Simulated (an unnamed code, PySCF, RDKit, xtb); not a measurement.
**NaCNSe: from the formula to a structure**

Given the formula NaCNSe and nothing else, which arrangement of the atoms is the most stable in the gas at 298.15 K, and what are its properties?

Plan: many cheap relaxations first (GFN2-xTB), then density-functional screening, relaxation at BLYP-D3(BJ)/def2-SVP, vibrations and a final energy. The numbers are computed, not measured.

7 further runs of the same task are left out: 7 set aside as unsound or not needed.

## 1. Candidates

A program enumerates the bonding patterns with one Lewis structure each (two rings at most, one unusual centre or charged pair), with their diastereomers. O–O, O–halogen and N–halogen bonds and N–N–N chains are not drawn. That gives 8 candidates.

```csv
label,SMILES,spin
c026,[Na][C]1=N[Se]1,singlet
c030,[Na][N]=C=[Se],singlet
c310,N#C[Se][Na],singlet
c336,[C-]#[N+][Se][Na],singlet
c348,N1=[C]2[Na-][Se@+]12,singlet
c525,[Na][C]#[N+][Se-],singlet
c900,[C+]1=N[Se][Na-]1,singlet
c923,N#[Se]#[C][Na],singlet
```

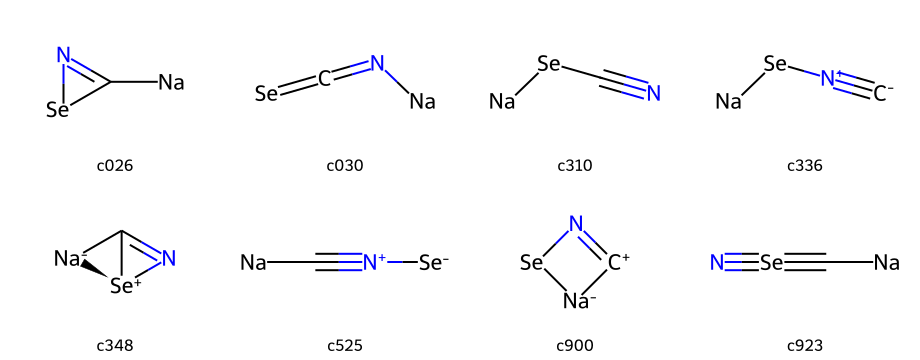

Structural formulas of the candidates.

Candidates are built by distance geometry, with a force field where one applies, in up to four conformers (letters a to d). 6 starts with atoms placed at random are added, to find patterns that the rules miss.

## 2. Cheap relaxation of all starts

All 14 starts are relaxed the same way. One of them, c642 (atoms placed at random), in full:

File start.xyz:

```xyz
4
c642
C     -0.797960    -0.481100     1.337680
N     -0.994820    -0.636920    -1.131650
Na     0.939980     0.672650     0.434750
Se    -1.311810     0.952820    -0.973820
```

On the command line:

```
$ xtb start.xyz --gfn 2 --opt
```

What it wrote, cut to the lines that bear on the results:

```text
* xtb version 6.7.1
[...]
          :  # basis functions                  22          :
[...]
          :  # electrons                        16          :
[...]
          :  Hamiltonian                  GFN2-xTB          :
[...]
          :  net charge                          0          :
          :  unpaired electrons                  0          :
[...]
   *** convergence criteria satisfied after 38 iterations ***
[...]
   *** GEOMETRY OPTIMIZATION CONVERGED AFTER 16 ITERATIONS ***
[...]
   *** convergence criteria satisfied after 3 iterations ***
[...]
         ::                     SUMMARY                     ::
         :::::::::::::::::::::::::::::::::::::::::::::::::::::
         :: total energy              -8.399306040231 Eh    ::
         :: gradient norm              0.000359638424 Eh/a0 ::
         :: HOMO-LUMO gap              1.729632675554 eV    ::
         ::.................................................::
         :: SCC energy                -8.468105550001 Eh    ::
         :: -> isotropic ES            0.053056771693 Eh    ::
         :: -> anisotropic ES          0.000185849700 Eh    ::
         :: -> anisotropic XC          0.007857466668 Eh    ::
         :: -> dispersion             -0.002190051750 Eh    ::
         :: repulsion energy           0.068799509770 Eh    ::
         :: add. restraining           0.000000000000 Eh    ::
         :: total charge              -0.000000000000 e     ::
         :::::::::::::::::::::::::::::::::::::::::::::::::::::
[...]
         8        2.0000           -0.3495108              -9.5107 (HOMO)
         9                         -0.2859480              -7.7810 (LUMO)
[...]
     #   Z          covCN         q      C6AA      α(0)
     1   6 C        2.610    -0.061    29.517     8.885
     2   7 N        2.489    -0.221    25.881     7.555
     3  11 Na       2.185     0.637    68.971    26.876
     4  34 Se       2.581    -0.355   247.987    27.440
[...]
     #   Z sym  total        # sym  WBO       # sym  WBO       # sym  WBO
 ---------------------------------------------------------------------------
     1   6 C    3.194 --     2 N    2.114     4 Se   0.856     3 Na   0.224
     2   7 N    3.225 --     1 C    2.114     4 Se   0.921     3 Na   0.189
     3  11 Na   0.644 --     4 Se   0.231     1 C    0.224     2 N    0.189
     4  34 Se   2.008 --     2 N    0.921     1 C    0.856     3 Na   0.231
 ---------------------------------------------------------------------------
[...]
molecular dipole:
                 x           y           z       tot (Debye)
 q only:        2.584       0.217       0.833
   full:        2.838       0.492       0.609       7.483
molecular quadrupole (traceless):
[...]
          | TOTAL ENERGY               -8.399306040231 Eh   |
          | GRADIENT NORM               0.000359638424 Eh/α |
          | HOMO-LUMO GAP               1.729632675554 eV   |
           -------------------------------------------------
[...]
```

## 3. The minima found

14 of the 14 relaxations converged; 6 ended on a minimum already found. 8 distinct structures remain:

| label | start | SMILES after | spin | energy (kcal/mol) | note |
| --- | --- | --- | --- | --- | --- |
| c030a | drawn | [Na][N]=C=[Se] | singlet | 0.0 |  |
| c310a | drawn | [Se][C]1[N][Na]1 ‡ | singlet | 3.4 | bonds changed |
| c210 | random and drawn | [C]1[N]2[Se][Na]12 ‡ | singlet | 28.9 |  |
| c525a | drawn | [Na][C][N][Se] ‡ | singlet | 29.8 |  |
| c642 | random and drawn | [C]12[N]3[Na]1[Se]23 ‡ | singlet | 42.2 |  |
| c598 | random and drawn | [N]1[C]2[Na][Se]12 ‡ | singlet | 43.9 |  |
| c327 | random | [Na]1[C]2[Se][N]12 ‡ | singlet | 45.6 |  |
| c923a | drawn | [N][Se]1[C][Na]1 ‡ | singlet | 143.5 | bonds changed |

‡ marks the bonded skeleton alone, with all bonds drawn single: no Lewis structure was assigned that passes a check against the bond lengths.

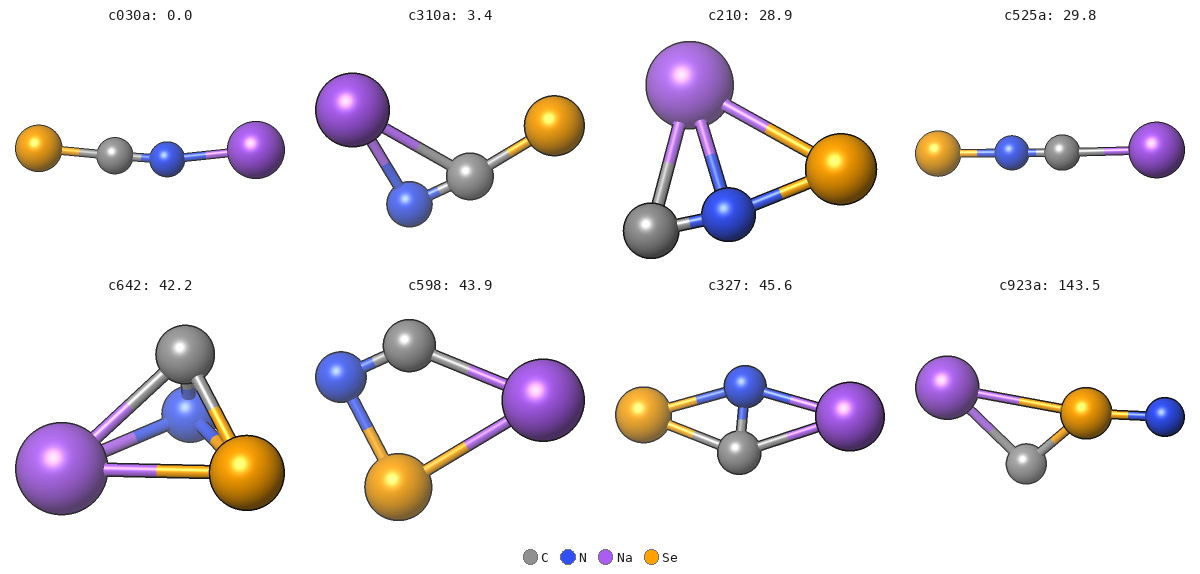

The 8 lowest minima that did not fall apart, with their GFN2-xTB energies in kcal/mol.

## 4. Single points on the low minima

A choice of the minima (the low ones first, few conformers of a pattern, up to a cap) and the lowest that fell apart get a single point at r2SCAN-D4/def2-SVP on the tight-binding geometry, and one at HF/STO-3G for comparison. The lowest singlets are also tried as triplets at the same geometry (label ending in t). The first, c030a:

File input.yaml:

```yaml
crystal:
  periodic: [false, false, false]
  atoms:
    - {symbol: C, position_ang: [-3.391696, -0.780129, -1.778996]}
    - {symbol: "N", position_ang: [-2.921594, -0.042507, -0.995455]}
    - {symbol: Na, position_ang: [-2.445235, 1.224381, 0.478323]}
    - {symbol: Se, position_ang: [-4.120514, -1.853221, -2.898398]}
basis:
  gaussian:
    orbitals: def2-SVP
hamiltonian:
  xc: r2scan
  dispersion: d4
scf:
  lower_state_search: off
```

On the command line:

```
$ dft run input.yaml --threads 1 --pin off --max-ram 2610MiB --events-out events.jsonl --progress --plain --runs-dir runs
```

What it wrote, cut to the lines that bear on the results:

```text
Warning: RAYON_NUM_THREADS=1 ignored (pool sized by the plan → 1); use --threads N
Functional definition: r2SCAN
  name "r2SCAN"
[...]
851 factors; their error is unknown
[...]
mean field -72279.73465958 eV, -2656.2312557757 hartree, gradient 9.4e-7 eV, S^2 0.000000; 0 other end points of the search recorded, 0 dependent functions left out
reference -72279.73467445 eV, -2656.2312563223 hartree; 29, 29 occupied and 46, 46 virtual orbitals, 851 factors
Total energy: -72279.75482496 eV, -2656.2319968399 hartree
Checks for a lower state left out: stability, starts, cluster_reference, orbital_swaps, neighbouring_geometries, increment
```

Wall time 4.8 s (1 thread of AMD EPYC (Zen 3), shared host).

Relative energies in kcal/mol, each column from its lowest structure that stays in one piece:

| label | SMILES | spin | GFN2-xTB | HF/STO-3G | r2SCAN-D4/def2-SVP |
| --- | --- | --- | --- | --- | --- |
| c030a | [Na][N]=C=[Se] | singlet | 0.0 | 0.0 | 0.0 |
| c310a | [Se][C]1[N][Na]1 ‡ | singlet | 3.4 | 2.1 | 1.2 |
| c210 | [C]1[N]2[Se][Na]12 ‡ | singlet | 28.9 | 27.1 | 32.1 |
| c525a | [Na][C][N][Se] ‡ | singlet | 29.8 | 39.9 | 38.3 |
| c030at | [Na][N]=C=[Se] | triplet | – | – | 78.7 |
| c310at | [Se][C]1[N][Na]1 ‡ | triplet | – | – | 84.9 |
| c210t | [C]1[N]2[Se][Na]12 ‡ | triplet | – | – | 110.1 |

‡ marks the bonded skeleton alone, with all bonds drawn single: no Lewis structure was assigned that passes a check against the bond lengths.

## 5. Relaxing the best candidates

3 candidates are relaxed at BLYP-D3(BJ)/def2-SVP (chosen among the lowest in one piece). The first, c030a:

File input.yaml:

```yaml
crystal:
  periodic: [false, false, false]
  atoms:
    - symbol: C
      position_ang: [-3.391696, -0.780129, -1.778996]
    - symbol: N
      position_ang: [-2.921594, -0.042507, -0.995455]
    - symbol: Na
      position_ang: [-2.445235, 1.224381, 0.478323]
    - symbol: Se
      position_ang: [-4.120514, -1.853221, -2.898398]
basis:
  gaussian: {orbitals: def2-SVP}
hamiltonian: {xc: {name: BLYP}, dispersion: d3bj}
scf: {lower_state_search: "off"}
relax: {f_tol: 0.003}
```

On the command line:

```
$ dft run input.yaml --threads 1 --pin off --max-ram 2610MiB --events-out events.jsonl --progress --plain --runs-dir runs
```

What it wrote, cut to the lines that bear on the results:

```text
Warning: RAYON_NUM_THREADS=1 ignored (pool sized by the plan → 1); use --threads N
[...]
Functional definition: BLYP
  name "BLYP"
[...]
851 factors; their error is unknown
[...]
mean field -72282.43383773 eV, -2656.3304487433 hartree, gradient 1.7e-6 eV, S^2 0.000000; 0 other end points of the search recorded, 0 dependent functions left out
[...]
reference -72282.43415019 eV, -2656.3304602258 hartree; 29, 29 occupied and 46, 46 virtual orbitals, 851 factors
relax step   1: F+E_penalty+E_count = -72282.64007906 eV  Δ(F+E_penalty+E_count) = +0.000e0 eV  max|allowed force component| = 1.473e0 eV/Å  Δτ_max = 0.0000 Å  (17 SCF iters, accepted)
[...]
relax step   3: F+E_penalty+E_count = -72282.80379091 eV  Δ(F+E_penalty+E_count) = -2.184e-2 eV  max|allowed force component| = 2.202e-1 eV/Å  Δτ_max = 0.0407 Å  (22 SCF iters, accepted)
[...]
relax step   8: F+E_penalty+E_count = -72282.80606658 eV  Δ(F+E_penalty+E_count) = -5.066e-5 eV  max|allowed force component| = 3.162e-3 eV/Å  Δτ_max = 0.0151 Å  (20 SCF iters, accepted)
[...]
relax step   9: F+E_penalty+E_count = -72282.80606818 eV  Δ(F+E_penalty+E_count) = -1.601e-6 eV  max|allowed force component| = 1.252e-3 eV/Å  Δτ_max = 0.0047 Å  (22 SCF iters, accepted)
Total energy: -72282.80638303 eV, -2656.3441395303 hartree
Atom 0 at    -3.455755    -0.795500    -1.773158 Å, force     0.000071    -0.000922    -0.001252 eV/Å
Atom 1 at    -3.040822    -0.034595    -0.938522 Å, force    -0.000202     0.000224     0.000382 eV/Å
Atom 2 at    -2.314651     1.296941     0.522034 Å, force     0.000219     0.000422     0.000467 eV/Å
Atom 3 at    -4.067812    -1.918323    -3.004880 Å, force    -0.000089     0.000276     0.000403 eV/Å
Dipole moment:     0.862028     1.580778     1.733969 e Å
Checks for a lower state left out: stability, starts, cluster_reference, orbital_swaps, neighbouring_geometries, increment
```

It took 32 s on 1 thread of AMD EPYC (Zen 3), shared host.

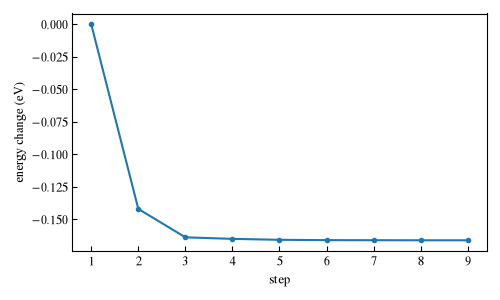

Energy along the run, all evaluated steps.

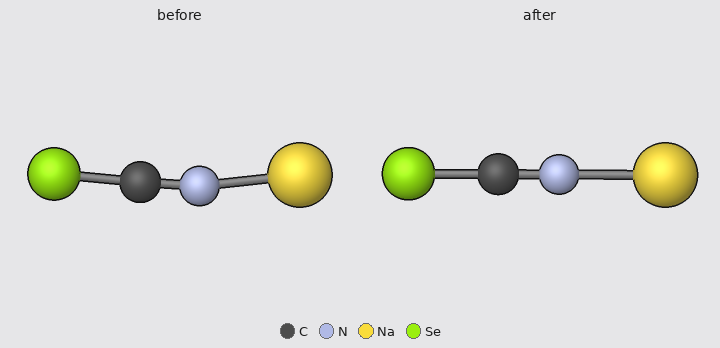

Before and after, at one scale.

After the run. Bond lengths: C1–N2 1.203 Å, N2–Na3 2.106 Å, C1–Se4 1.776 Å. Angles: C1–N2–Na3 180.0°, N2–C1–Se4 180.0°.

## 6. After refinement

| label | spin | r2SCAN-D4/def2-SVP (kcal/mol) | BLYP-D3(BJ)/def2-SVP, relaxed (kcal/mol) | time | note |
| --- | --- | --- | --- | --- | --- |
| c310a | singlet | 1.2 | 0.0 | 38 s | rearranged to [N]1[C]2[Se][Na]12 ‡ |
| c030a | singlet | 0.0 | 2.4 | 32 s |  |
| c210 | singlet | 32.1 | 29.9 | 28 s | rearranged to [C][N]1[Na][Se]1 ‡ |

‡ marks the bonded skeleton alone, with all bonds drawn single: no Lewis structure was assigned that passes a check against the bond lengths.

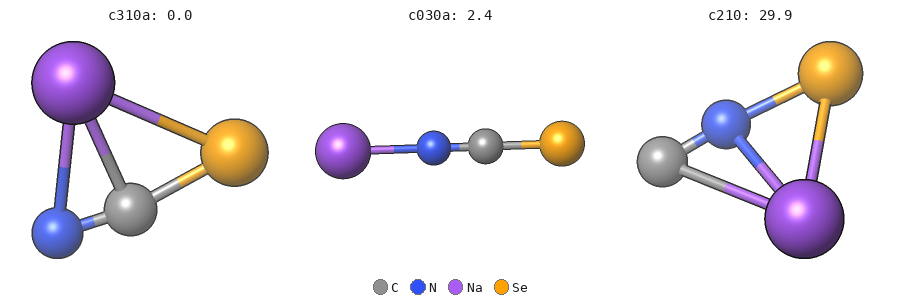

The relaxed structures, with energies at BLYP-D3(BJ)/def2-SVP in kcal/mol.

## 7. Vibrations and thermal terms

The lowest few in one piece go on as finalists. Harmonic vibrations at BLYP-D3(BJ)/def2-SVP test each finalist and give the zero-point energy and the thermal terms. The first, c310a:

File input.yaml:

```yaml
basis:
  gaussian:
    orbitals: def2-SVP
crystal:
  periodic: [false, false, false]
  atoms:
    - {symbol: C, position_ang: [-3.120510, 0.324517, -1.217298]}
    - {symbol: N, position_ang: [-2.118162, 0.387112, -1.862196]}
    - {symbol: Na, position_ang: [-2.987988, -1.960892, -1.826661]}
    - {symbol: Se, position_ang: [-4.649142, -0.142086, -0.318567]}
hamiltonian:
  xc: {name: BLYP}
  dispersion: d3bj
scf:
  lower_state_search: "off"
phonons: {}
```

On the command line:

```
$ dft run input.yaml --threads 1 --pin off --max-ram 2610MiB --events-out events.jsonl --progress --plain --runs-dir runs
```

What it wrote, cut to the lines that bear on the results:

```text
Warning: RAYON_NUM_THREADS=1 ignored (pool sized by the plan → 1); use --threads N
[... 2 set-up lines as earlier in the session ...]
[...]
851 factors; their error is unknown
[...]
mean field -72282.67286757 eV, -2656.3392329276 hartree, gradient 1.7e-6 eV, S^2 0.000000; 0 other end points of the search recorded, 0 dependent functions left out
[...]
reference -72282.67317827 eV, -2656.3392443460 hartree; 29, 29 occupied and 46, 46 virtual orbitals, 851 factors
[...]
851 factors; their error is unknown
mean field -72282.67262515 eV, -2656.3392240189 hartree, gradient 1.7e-6 eV, S^2 0.000000; 0 other end points of the search recorded, 0 dependent functions left out
[...]
reference -72282.67293580 eV, -2656.3392354352 hartree; 29, 29 occupied and 46, 46 virtual orbitals, 851 factors
[...]
851 factors; their error is unknown
[...]
851 factors; their error is unknown
mean field -72282.67281503 eV, -2656.3392309970 hartree, gradient 1.4e-6 eV, S^2 0.000000; 0 other end points of the search recorded, 0 dependent functions left out
[...]
reference -72282.67312572 eV, -2656.3392424148 hartree; 29, 29 occupied and 46, 46 virtual orbitals, 851 factors
Total energy: -72282.91136665 eV, -2656.3479976073 hartree
Atom 0 at    -3.120510     0.324517    -1.217298 Å, force     0.001079     0.000938    -0.000430 eV/Å
Atom 1 at    -2.118162     0.387112    -1.862196 Å, force    -0.000571    -0.000586     0.000199 eV/Å
Atom 2 at    -2.987988    -1.960892    -1.826661 Å, force     0.000039     0.000107     0.000003 eV/Å
Atom 3 at    -4.649142    -0.142086    -0.318567 Å, force    -0.000546    -0.000460     0.000227 eV/Å
Dipole moment:     0.197935    -1.456576    -0.463005 e Å
Vibrations: 102.33 255.05 383.11 456.14 547.34 2033.59 cm⁻¹, zero-point energy 0.234179 eV
Checks for a lower state left out: stability, starts, cluster_reference, orbital_swaps, neighbouring_geometries, increment
```

It took 73 s on 1 thread of AMD EPYC (Zen 3), shared host.

## 8. Thermal terms of the finalists

At 298.15 K and 1 atm, ideal gas, rigid rotor and harmonic oscillator:

```
label                SMILES     spin  point group  lowest mode (cm⁻¹)  zero-point (kcal/mol)  G − E (kcal/mol)
c310a  [N]1[C]2[Se][Na]12 ‡  singlet           Cs                 102                    5.4             -13.2
c030a        [Na][N]=C=[Se]  singlet          C∞v                  30                    5.6             -12.9
 c210    [C][N]1[Na][Se]1 ‡  singlet           Cs                 113                    4.9             -13.8
```

‡ marks the bonded skeleton alone, with all bonds drawn single: no Lewis structure was assigned that passes a check against the bond lengths.

## 9. Last filter: a higher level

Single points at CCSD(T)/def2-TZVPP on the refined geometries decide the order.

c310a, CCSD(T)/def2-TZVPP:

File input.yaml:

```yaml
crystal:
  periodic: [false, false, false]
  atoms:
    - {symbol: C, position_ang: [-3.120510, 0.324517, -1.217298]}
    - {symbol: N, position_ang: [-2.118162, 0.387112, -1.862196]}
    - {symbol: Na, position_ang: [-2.987988, -1.960892, -1.826661]}
    - {symbol: Se, position_ang: [-4.649142, -0.142086, -0.318567]}
basis:
  gaussian:
    orbitals: def2-TZVPP
correlation:
  method: ccsd_t
  frozen_orbitals: {Na: 1, C: 1, Se: 9, "N": 1}
```

On the command line:

```
$ dft run input.yaml --threads 1 --pin off --max-ram 2610MiB --events-out events.jsonl --progress --plain --runs-dir runs
```

What it wrote, cut to the lines that bear on the results:

```text
Warning: RAYON_NUM_THREADS=1 ignored (pool sized by the plan → 1); use --threads N
Functional definition: HF
  name "HF"
[...]
1009 factors; integrals over basis functions are off by at most 6.4e-4 eV
[...]
mean field -72221.69309828 eV, -2654.0982677400 hartree, gradient 1.7e-6 eV, S^2 0.000000; 1 other end points of the search recorded, 0 dependent functions left out
12 core orbitals not correlated: weight in the atoms' cores, before any rotation towards them, 1.000 or more for the frozen orbitals, at most 0.000 for the correlated occupied ones
reference -72221.69309828 eV, -2654.0982677400 hartree; 17, 17 occupied and 113, 113 virtual orbitals, 1009 factors
second order -21.25121549 eV of doubles, -0.00000000 eV of singles
cycle   1  -20.60302996 eV  change    6.5e-1 eV  update   1.2e-1
[...]
cycle   9  -21.29950113 eV  change    1.4e-5 eV  update   3.8e-5
perturbative correction -0.93836902 eV, -0.0344844255 hartree
Total energy: -72243.93096843 eV, -2654.9154943947 hartree
```

It took 2.3 min on 1 thread of AMD EPYC (Zen 3), shared host; peak memory 0.97 GiB.

## 10. c030a at CCSD(T)/def2-TZVPP

File input.yaml:

```yaml
crystal:
  periodic: [false, false, false]
  atoms:
    - symbol: C
      position_ang: [0.000000, 0.000000, -0.684133]
    - symbol: "N"
      position_ang: [0.000000, 0.000000, 0.519097]
    - symbol: Na
      position_ang: [0.000000, 0.000000, 2.624693]
    - symbol: Se
      position_ang: [0.000000, 0.000000, -2.459657]
basis:
  gaussian:
    orbitals: def2-TZVPP
magnetization:
  spin_polarized: false
correlation:
  method: ccsd_t
  frozen_orbitals: {Na: 1, C: 1, Se: 9, "N": 1}
```

On the command line:

```
$ dft run input.yaml --threads 1 --pin off --max-ram 2610MiB --events-out events.jsonl --progress --plain --runs-dir runs
```

What it wrote, cut to the lines that bear on the results:

```text
Warning: RAYON_NUM_THREADS=1 ignored (pool sized by the plan → 1); use --threads N
[... 2 set-up lines as earlier in the session ...]
[...]
1010 factors; integrals over basis functions are off by at most 1.3e-3 eV
[...]
mean field -72221.51206516 eV, -2654.0916148954 hartree, gradient 2.1e-6 eV, S^2 0.000000; 0 other end points of the search recorded, 0 dependent functions left out
12 core orbitals not correlated: weight in the atoms' cores, before any rotation towards them, 1.000 or more for the frozen orbitals, at most 0.000 for the correlated occupied ones
reference -72221.51206516 eV, -2654.0916148954 hartree; 17, 17 occupied and 113, 113 virtual orbitals, 1010 factors
second order -21.22739361 eV of doubles, -0.00000000 eV of singles
cycle   1  -20.54863893 eV  change    6.8e-1 eV  update   1.3e-1
[...]
cycle  10  -21.24476996 eV  change   -2.0e-5 eV  update   2.5e-5
perturbative correction -0.94592444 eV, -0.0347620821 hartree
Total energy: -72243.70275956 eV, -2654.9071078732 hartree
```

It took 37 s on 1 thread of AMD EPYC (Zen 3), shared host; peak memory 0.62 GiB.

## 11. Putting it together

Energies in kcal/mol from c310a; G adds the thermal terms to the CCSD(T)/def2-TZVPP energy.

```csv
label,SMILES,spin,BLYP-D3(BJ)/def2-SVP,HF/def2-TZVPP,MP2/def2-TZVPP,CCSD(T)/def2-TZVPP,G,share at equilibrium,T1
c310a,[N]1[C]2[Se][Na]12 ‡,singlet,0.0,0.0,0.0,0.0,0.0,100.0 %,0.012
c030a,[Na][N]=C=[Se],singlet,2.4,4.2,4.7,5.3,5.5,< 0.1 %,0.014
c210,[C][N]1[Na][Se]1 ‡,singlet,29.9,26.6,35.9,31.5,30.8,< 0.1 %,0.014
```

‡ marks the bonded skeleton alone, with all bonds drawn single: no Lewis structure was assigned that passes a check against the bond lengths.

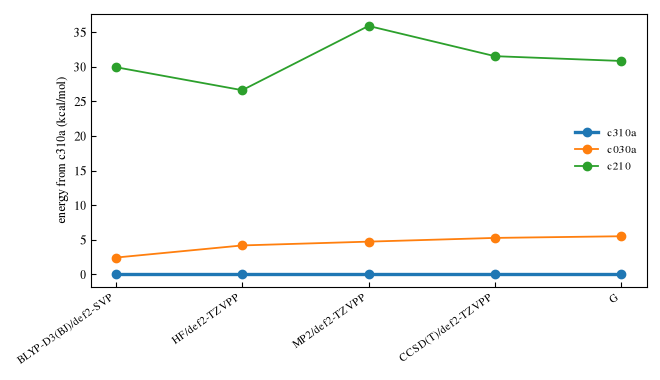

The finalists at each level, measured from c310a.

Lowest found: c310a, `[N]1[C]2[Se][Na]12` ‡, a singlet of point group Cs. Bond lengths: C1–N2 1.194 Å, C1–Na3 2.369 Å, N2–Na3 2.504 Å, C1–Se4 1.834 Å, Na3–Se4 2.888 Å. Angles: C1–N2–Na3 69.6°, N2–C1–Na3 82.2°, N2–C1–Se4 168.0°, Na3–C1–Se4 85.8°, C1–Na3–N2 28.2°, C1–Na3–Se4 39.3°, N2–Na3–Se4 67.5°, C1–Se4–Na3 54.9°.

```xyz
4

C    -3.1205    0.3245   -1.2173
N    -2.1182    0.3871   -1.8622
Na   -2.9880   -1.9609   -1.8267
Se   -4.6491   -0.1421   -0.3186
```

‡ marks the bonded skeleton alone, with all bonds drawn single: no Lewis structure was assigned that passes a check against the bond lengths.

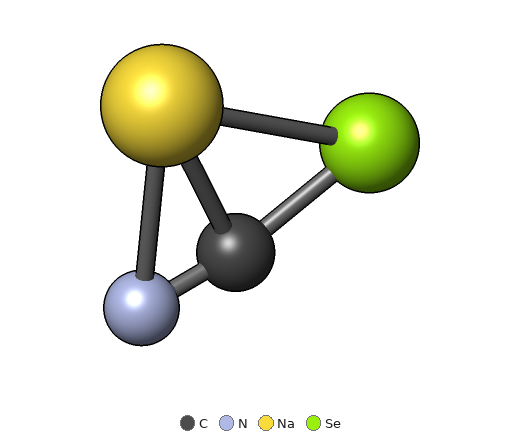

The lowest structure found, seen from a chosen angle (carbon dark grey, nitrogen light blue, sodium yellow, selenium green).

(Part 1 of 2 ends here.)
